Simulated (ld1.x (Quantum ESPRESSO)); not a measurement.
**Arsenic: generating and testing an ultrasoft potential**

Aim: build the potential from the settings below, then test how well it stands in for the atom: other configurations, scattering, ghost states and the plane-wave cutoff that it needs.

Method: ld1.x (Quantum ESPRESSO) 7.5, PBE, scalar-relativistic.

## (1) Starting point

The settings as typed:

```
element                 : arsenic (As, Z = 33)
type                    : ultrasoft
frozen core             : [Ar]
valence charge          : 15
reference configuration : 3d10 4s2 4p3
partial waves           : 4s (bound): rcut 1.30, rcutus 1.50 bohr; 4s channel at -0.45 Ry: rcut 1.30, rcutus 1.50 bohr; 4p (bound): rcut 1.65, rcutus 1.95 bohr; 4p channel at 1.8 Ry: rcut 1.65, rcutus 1.95 bohr; 3d (bound): rcut 0.90, rcutus 1.20 bohr; 3d channel at -2.45 Ry: rcut 0.90, rcutus 1.20 bohr
local potential         : all-electron potential smoothed inside 1.10 bohr (lloc = -1)
core correction         : a·sin(br)/r model core, default radius (core density twice the valence density)
augmentation charge     : PSQ, radius 0.85 bohr
```

An earlier all-electron run gives the scale for the radii.

All-electron outer shells of the reference configuration (PBE, scalar-relativistic, ld1.x):

```csv
shell,level (eV),outermost node (bohr),outermost maximum (bohr)
3s,-190.31,0.25,0.52
3p,-133.68,0.22,0.52
3d,-40.65,–,0.47
4s,-14.49,0.73,1.61
4p,-5.19,0.78,2.00
```

## (2) The generation run

Contents of As.in:

```
 &input
   title='As', zed=33., rel=1, dft='PBE', iswitch=3,
   config='[Ar] 3d10 4s2 4p3',
   nld=3, rlderiv=2.15, eminld=-5.0, emaxld=5.0, deld=0.02
 /
 &inputp
   pseudotype=3, tm=.true., lloc=-1, rcloc=1.10,
   nlcc=.true.,
   which_augfun='PSQ', rmatch_augfun=0.85,
   file_pseudopw='As.UPF', file_wfcaegen='ae.wfc', file_wfcncgen='nc.wfc', file_beta='beta', file_chi='chi', file_wfcusgen='us.wfc'
 /
6
4S  1  0   2.00   0.00  1.30  1.50  0.0
4S  1  0   0.00  -0.45  1.30  1.50  0.0
4P  2  1   3.00   0.00  1.65  1.95  0.0
4P  2  1   0.00   1.80  1.65  1.95  0.0
3D  3  2  10.00   0.00  0.90  1.20  0.0
3D  3  2   0.00  -2.45  0.90  1.20  0.0
 &test
   configts(1)='3d10 4s2 4p3'
 /
```

Command:

```bash
$ ld1.x < As.in > As.out
```

The output, As.out (without the banner and most projector matrices):

```text
     Program LD1 v.7.5
     --------------------------- All-electron run ----------------------------

     As
     scalar relativistic calculation

     atomic number is 33.00
     dft =PBE   lsd =0 sic =0 latt =0  beta=0.20 tr2=1.0E-14
     Exchange-correlation= PBE
                           (   1   4   3   4   0   0   0)
     mesh =1209 r(mesh) =  99.83237 a.u. xmin = -7.00 dx = 0.01250
     1 Ry =  13.60569312 eV, c = 137.03599908

     n l     nl                  e(Ry)          e(Ha)          e(eV)
     1 0     1S 1( 2.00)      -861.3695      -430.6848    -11719.5295
     2 0     2S 1( 2.00)      -109.2749       -54.6374     -1486.7602
     2 1     2P 1( 6.00)       -95.8167       -47.9084     -1303.6530
     3 0     3S 1( 2.00)       -13.9872        -6.9936      -190.3057
     3 1     3P 1( 6.00)        -9.8251        -4.9126      -133.6776
     3 2     3D 1(10.00)        -2.9874        -1.4937       -40.6457
     4 0     4S 1( 2.00)        -1.0653        -0.5326       -14.4939
     4 1     4P 1( 3.00)        -0.3818        -0.1909        -5.1949

     final scf error:  5.2E-15 reached in  40 iterations

     Etot =   -4521.616832 Ry,   -2260.808416 Ha,  -61519.731037 eV

     Ekin =    4608.673546 Ry,    2304.336773 Ha,   62704.197967 eV
     Encl =  -10898.739009 Ry,   -5449.369505 Ha, -148284.898385 eV
     Eh   =    1935.664236 Ry,     967.832118 Ha,   26336.053587 eV
     Exc  =    -167.215605 Ry,     -83.607802 Ha,   -2275.084206 eV

     normalization and overlap integrals

     s(1S/1S) =  1.000000  <r> =   0.0455  <r2> =    0.0028  r(max) =   0.0296
     s(2S/2S) =  1.000000  <r> =   0.2028  <r2> =    0.0485  r(max) =   0.1701
     s(2P/2P) =  1.000000  <r> =   0.1772  <r2> =    0.0385  r(max) =   0.1358
     s(3S/3S) =  1.000000  <r> =   0.5983  <r2> =    0.4125  r(max) =   0.5239
     s(3P/3P) =  1.000000  <r> =   0.6172  <r2> =    0.4477  r(max) =   0.5239
     s(3D/3D) =  1.000000  <r> =   0.6783  <r2> =    0.5823  r(max) =   0.4740
     s(4S/4S) =  1.000000  <r> =   1.9394  <r2> =    4.3371  r(max) =   1.6136
     s(4P/4P) =  1.000000  <r> =   2.5548  <r2> =    7.7624  r(max) =   1.9957

     ------------------------ End of All-electron run ------------------------

     --------------------- Generating US pseudopotential ---------------------

      Generating local potential from pseudized AE potential:
      Matching radius rcloc =   1.1000

      Local pseudo, rcloc= 1.109 Estimated cut-off energy=    20.02 Ry

      Computing core charge for nlcc:

       r > 0.28 : true rho core
       r < 0.28 : rho core = a sin(br)/r    a=  97.81  b=   8.89

      Integrated core pseudo-charge :  11.72
      Wfc-us  4S rcutus= 1.497  Estimated cut-off energy=    19.25 Ry
      Wfc-us  4S rcutus= 1.497  Estimated cut-off energy=    20.05 Ry
      Wfc-us  4P rcutus= 1.971  Estimated cut-off energy=    19.24 Ry
      Wfc-us  4P rcutus= 1.971  Estimated cut-off energy=    24.73 Ry
      Wfc-us  3D rcutus= 1.195  Estimated cut-off energy=    83.25 Ry
      Wfc-us  3D rcutus= 1.195  Estimated cut-off energy=    92.07 Ry

     Q pseudized with Bessel functions
     Expected ecutrho=     550.8714 due to l1=  2   l2=  2

     ------------------- End of pseudopotential generation -------------------

     [... the all-electron block is printed once more ...]


     Computing logarithmic derivative in   2.13777
     Computing logarithmic derivative in   2.13777
     Computing the partial wave expansion
     R is outside the sphere for l=    0 j= 0.00
     R is outside the sphere for l=    0 j= 0.00
     R is outside the sphere for l=    1 j= 0.00
     R is outside the sphere for l=    1 j= 0.00
     R is outside the sphere for l=    2 j= 0.00
     R is outside the sphere for l=    2 j= 0.00

     ---------------------- Testing the pseudopotential ----------------------

     As
     scalar relativistic calculation

     atomic number is 33.00   valence charge is 15.00
     dft =PBE   lsd =0 sic =0 latt =0  beta=0.20 tr2=1.0E-14
     mesh =1209 r(mesh) =  99.83237 xmin = -7.00 dx = 0.01250

     n l     nl             e AE (Ry)        e PS (Ry)    De AE-PS (Ry)
     3 2     3D   1(10.00)       -2.98741       -2.98741        0.00000
     1 0     4S   1( 2.00)       -1.06528       -1.06529        0.00001
     2 1     4P   1( 3.00)       -0.38182       -0.38182        0.00000

     eps = 1.4E-17  iter =  6

     Etot =   -4521.616832 Ry,   -2260.808416 Ha,  -61519.731037 eV
     Etotps =  -265.405965 Ry,    -132.702983 Ha,   -3611.032113 eV

     Ekin =      62.882778 Ry,      31.441389 Ha,     855.563779 eV
     Encl =    -534.765144 Ry,    -267.382572 Ha,   -7275.850440 eV
     Ehrt =     198.518898 Ry,      99.259449 Ha,    2700.987199 eV
     Ecxc =     -75.744263 Ry,     -37.872132 Ha,   -1030.553204 eV
     (Ecc =     -37.793769 Ry,     -18.896885 Ha,    -514.210426 eV)
     Epseu=      83.701767 Ry,      41.850883 Ha,    1138.820552 eV

     ---------------------- End of pseudopotential test ----------------------
```

It took 4 s on 1 thread of Intel Xeon Platinum 8375C at 2.90GHz, shared host. This counts the later configuration tests of the new file too.

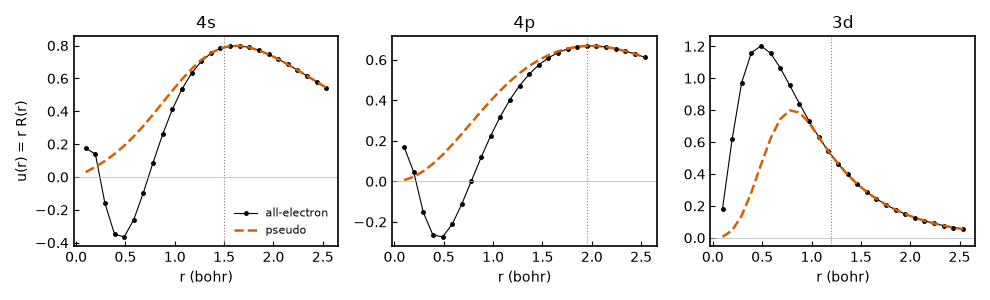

Bound waves of the atom and their pseudo partners (4s, 4p, 3d), with the matching radii dotted. The curves join 26 sampled radii, too few to resolve the innermost nodes.

[end of part 1 of 2]
